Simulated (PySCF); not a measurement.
**One shape, several levels: triplet CHNO**

Wanted: a comparison of 6 runs (UB2PLYP/STO-6G, UPBE/STO-6G, UPBE0/STO-6G, UMP2/STO-6G, UCCSD(T)/STO-6G, FCI/STO-6G) of triplet CHNO. 

The results are computed with PySCF 2.14.0.

6 further runs of the same task are left out: 2 that didn't finish, 4 set aside as unsound or not needed.

### 1 The structure to begin with

The species is CHNO (4 atoms), meant as a triplet with charge 0. As SMILES of the parent species, `N#CO`. The shape is that of a PBE0-D4/def2-TZVP optimisation. That shape belongs to the parent species and isn't relaxed for this state.

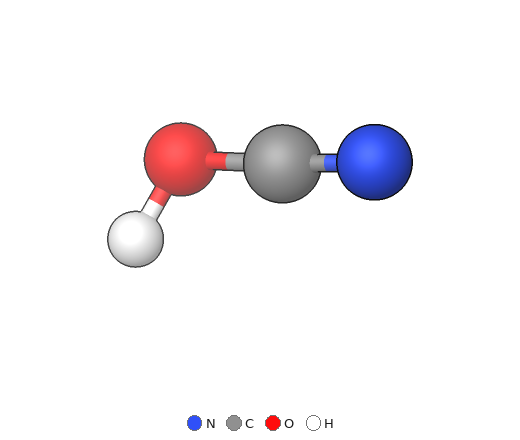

The structure, seen from a chosen angle (nitrogen blue, carbon grey, oxygen red, hydrogen white).

### 2 A single-point energy at UB2PLYP/STO-6G (run 1)

Contents of input.py:

```python
from pyscf import gto, dft, mp

molecule = gto.M(
    atom=[
    ('N', (-1.343020, -0.163260, 0.884430)),
    ('C', (-0.431900, 0.072570, 0.218870)),
    ('O', (0.558270, 0.398850, -0.541130)),
    ('H', (1.216640, -0.308160, -0.562170)),
],
    spin=2,
    basis='sto-6g',
    verbose=4,
    max_memory=1860,
)

calc0 = dft.UKS(molecule, xc='0.53*HF + 0.47*B88, 0.73*LYP')
calc0.grids.level = 5
calc0.conv_tol = 1e-10
calc0.kernel()
if not calc0.converged:
    calc0 = calc0.newton().run(calc0.mo_coeff, calc0.mo_occ)

pt = mp.MP2(calc0, frozen=3).run()
energy = calc0.e_tot + 0.27 * pt.e_corr
print('PT2 part  %.8f' % (0.27 * pt.e_corr))
print(f'total energy: {energy:.8f} hartree')
```

Launch:

```sh
OMP_NUM_THREADS=1 python input.py
```

The log of the run:

```text
PySCF version 2.14.0

[INPUT] num. atoms = 4
[INPUT] num. electrons = 22
[INPUT] charge = 0
[INPUT] spin (= nelec alpha-beta = 2S) = 2
[INPUT] symmetry False subgroup None
[INPUT] Mole.unit = angstrom
[INPUT] Symbol           X                Y                Z      unit          X                Y                Z       unit  Magmom
[INPUT]  1 N     -1.343020000000  -0.163260000000   0.884430000000 AA   -2.537939979813  -0.308516687096   1.671330476349 Bohr   0.0
[INPUT]  2 C     -0.431900000000   0.072570000000   0.218870000000 AA   -0.816172713200   0.137137424860   0.413604356884 Bohr   0.0
[INPUT]  3 O      0.558270000000   0.398850000000  -0.541130000000 AA    1.054977403561   0.753717264783  -1.022587497786 Bohr   0.0
[INPUT]  4 H      1.216640000000  -0.308160000000  -0.562170000000 AA    2.299116392191  -0.582338002546  -1.062347335447 Bohr   0.0

nuclear repulsion = 58.4476714045929
number of shells = 10
number of NR pGTOs = 96
number of NR cGTOs = 16
basis = sto-6g
ecp = {}

[... 36 lines left out ...]
[... the frontier-level lines of each cycle are left out ...]
[... 5 lines left out ...]
[... 5 lines left out ...]
[... 5 lines left out ...]
[... 5 lines left out ...]
[... 5 lines left out ...]
[... 5 lines left out ...]
[... 5 lines left out ...]
[... 5 lines left out ...]
[... 5 lines left out ...]

cycle= 10 E= -167.425970114235  delta_E= -2.91e-09  |g|= 1.17e-05  |ddm|= 0.000256


cycle= 11 E= -167.425970114983  delta_E= -7.48e-10  |g|= 1.77e-06  |ddm|= 0.000195


cycle= 12 E= -167.425970114993  delta_E= -1.02e-11  |g|= 4.6e-07  |ddm|= 1.96e-05


Extra cycle  E= -167.425970114993  delta_E= -3.41e-13  |g|= 2.54e-07  |ddm|= 1.79e-06
converged SCF energy = -167.425970114993  <S^2> = 2.0079345  2S+1 = 3.005285

******** <class 'pyscf.mp.ump2.UMP2'> ********
nocc = (np.int64(9), np.int64(7)), nmo = (13, 13)
frozen orbitals 3
E(UMP2) = -167.582372007844  E_corr = -0.156401892851325
E(SCS-UMP2) = -167.585165431654  E_corr = -0.159195316660574
E_corr(same-spin) = -0.0328695631857867
E_corr(oppo-spin) = -0.123532329665538
PT2 part  -0.04222851
total energy: -167.46819863 hartree
```

Wall time 6.9 s (1 thread of Intel Xeon Platinum 8259CL at 2.50GHz (Skylake/Cascade Lake), shared host); peak memory 0.19 GiB.

### 3 The energy at UPBE/STO-6G (run 2)

Contents of calc.py:

```python
from pyscf import gto, dft

mol = gto.M(
    atom=[
    ('N', (-1.343020, -0.163260, 0.884430)),
    ('C', (-0.431900, 0.072570, 0.218870)),
    ('O', (0.558270, 0.398850, -0.541130)),
    ('H', (1.216640, -0.308160, -0.562170)),
],
    basis='sto-6g',
    charge=0,
    max_memory=1860,
    verbose=3,
    spin=2,
)

mf = dft.UKS(mol, xc='pbe')
mf.conv_tol = 1e-10
mf.grids.level = 5
mf.kernel()
if not mf.converged:
    mf = mf.newton().run(mf.mo_coeff, mf.mo_occ)

energy = mf.e_tot
print('E = %.10f Eh' % energy)
```

Launch:

```sh
OMP_NUM_THREADS=1 python calc.py
```

The log of the run:

```text
WARN: HOMO 0.0471261369796143 >= LUMO -0.286421606949045

WARN: HOMO 0.105665054241919 >= LUMO -0.0561059849152759

WARN: HOMO 0.102950747241913 >= LUMO -0.140852373241391

WARN: HOMO 0.111485080658375 >= LUMO -0.158992963444335

WARN: HOMO 0.101402256941305 >= LUMO -0.165153114377337

WARN: HOMO 0.0979689405269872 >= LUMO -0.169083668755245

WARN: HOMO 0.0992080514660484 >= LUMO -0.168117706625516

WARN: HOMO 0.0985595782041513 >= LUMO -0.168572657271374

WARN: HOMO 0.098561208647301 >= LUMO -0.168459832190171

WARN: HOMO 0.098722371187167 >= LUMO -0.168594384237587

WARN: HOMO 0.098796330641626 >= LUMO -0.168468748718984

WARN: HOMO 0.0987013389500841 >= LUMO -0.168447925524868

WARN: HOMO 0.0986594776788146 >= LUMO -0.168444350000773

WARN: HOMO 0.0986435888368908 >= LUMO -0.16844161562624

WARN: HOMO 0.098643621090486 >= LUMO -0.168455646857223

WARN: HOMO 0.0986440612804388 >= LUMO -0.168472681879742

WARN: HOMO 0.0986445471702996 >= LUMO -0.168469422250672

WARN: HOMO 0.098643970306815 >= LUMO -0.168470316524551

converged SCF energy = -167.5296617351  <S^2> = 2.0025023  2S+1 = 3.0016678
E = -167.5296617351 Eh
```

Wall time 8.7 s (1 thread of Intel Xeon Platinum 8259CL at 2.50GHz (Skylake/Cascade Lake), shared host); peak memory 0.19 GiB.

### 4 The energy at UPBE0/STO-6G (run 3)

Contents of input.py:

```python
from pyscf import gto, dft

mol = gto.M(
    atom='''
N     -2.537940    -0.308517     1.671330
C     -0.816173     0.137137     0.413604
O      1.054977     0.753717    -1.022587
H      2.299116    -0.582338    -1.062347
''',
    verbose=3,
    charge=0,
    basis='sto-6g',
    unit='bohr',
    max_memory=1860,
    spin=2,
)

mf = dft.UKS(mol)
mf.xc = 'pbe0'
mf.grids.level = 5
mf.conv_tol = 1e-10
mf.kernel()
if not mf.converged:
    mf = mf.newton().run(mf.mo_coeff, mf.mo_occ)

energy = mf.e_tot
print('E = %.10f Eh' % energy)
```

Launch:

```sh
OMP_NUM_THREADS=1 python input.py
```

The log of the run:

```text
WARN: HOMO 0.0819565940550732 >= LUMO -0.30109419123539

WARN: HOMO 0.0878641423232486 >= LUMO -0.103736382091235

WARN: HOMO 0.0453300933408033 >= LUMO -0.111666766794986

WARN: HOMO 0.0473849823360903 >= LUMO -0.116092184118008

WARN: HOMO 0.0409319897314504 >= LUMO -0.116999299578334

WARN: HOMO 0.0422636790409475 >= LUMO -0.115147850825118

WARN: HOMO 0.0418724246055324 >= LUMO -0.115238309621051

WARN: HOMO 0.0418789783030908 >= LUMO -0.115247960049864

WARN: HOMO 0.0418800386586896 >= LUMO -0.115252371149583

WARN: HOMO 0.0418814152607787 >= LUMO -0.11525295011972

WARN: HOMO 0.0418818025229831 >= LUMO -0.115253226191185

WARN: HOMO 0.041881779618497 >= LUMO -0.115253299663195

converged SCF energy = -167.542841054833  <S^2> = 2.0054018  2S+1 = 3.0035991
E = -167.5428410548 Eh
```

Run time: 6.3 s. Hardware: 1 thread of Intel Xeon Platinum 8259CL at 2.50GHz (Skylake/Cascade Lake), shared host; peak memory 0.19 GiB.

Runs 4 to 5 aren't shown in full; the table further down has their settings and results.

### 5 A single-point energy at FCI/STO-6G (run 6)

Contents of job.py:

```python
from pyscf import gto, scf, mcscf

system = gto.Mole()
system.atom = 'N -1.343020 -0.163260 0.884430; C -0.431900 0.072570 0.218870; O 0.558270 0.398850 -0.541130; H 1.216640 -0.308160 -0.562170'
system.spin = 2
system.max_memory = 1860
system.basis = 'sto-6g'
system.verbose = 3
system.build()

hf = scf.ROHF(system)
hf.conv_tol = 1e-10
hf.kernel()
if not hf.converged:
    hf = hf.newton().run(hf.mo_coeff, hf.mo_occ)

cas = mcscf.CASCI(hf, hf.mo_coeff.shape[-1] - 3, (system.nelec[0] - 3, system.nelec[1] - 3))  # full CI above the frozen core
cas.fix_spin_(ss=2.0)
cas.kernel()
e_final = cas.e_tot
print('Final energy', e_final)
```

Launch:

```sh
OMP_NUM_THREADS=1 python job.py
```

The log of the run:

```text
converged SCF energy = -166.856610194833
CASCI E = -167.046127628515  E(CI) = -61.7783473813087  S^2 = 2.0000000
Final energy -167.0461276285153
```

Run time: 34 s. Hardware: 1 thread of Intel Xeon Platinum 8259CL at 2.50GHz (Skylake/Cascade Lake), shared host; peak memory 0.39 GiB.

### 6 All runs side by side

```
run            level  frozen core orbitals  integration grid  energy (Eh)  dipole moment (D) of the reference   ⟨S²⟩  wall time
  1   UB2PLYP/STO-6G                     3                 5  -167.468199                                3.48  2.008      6.9 s
  2      UPBE/STO-6G                     –                 5  -167.529662                                3.37  2.003      8.7 s
  3     UPBE0/STO-6G                     –                 5  -167.542841                                3.57  2.005      6.3 s
  4      UMP2/STO-6G                     3                 –  -166.968229                                3.19  2.009      1.5 s
  5  UCCSD(T)/STO-6G                     3                 –  -167.008340                                3.19  2.009      2.5 s
  6       FCI/STO-6G                     3                 –  -167.046128                                3.14      –       34 s
```

### 7 Outcome

```
                                          quantity          value
                               run 6: total energy  -167.04613 Eh
       run 6: dipole moment (Hartree–Fock density)         3.14 D
run 6: correlation energy (3 core orbitals frozen)     -189.5 mEh
```

What this shows: Against full CI in this basis: UMP2 +77.9 mEh; UCCSD(T) +37.8 mEh. Over runs 1, 2, 3 the dipole moment (its size) runs from 3.37 D (UPBE/STO-6G) to 3.57 D (UPBE0/STO-6G). Totals of different functionals can't be ranked against each other. In runs 1, 2, 3, 4, 5, 6 the basis is minimal, so the values are rough. All runs together took 60 s, the longest 34 s.
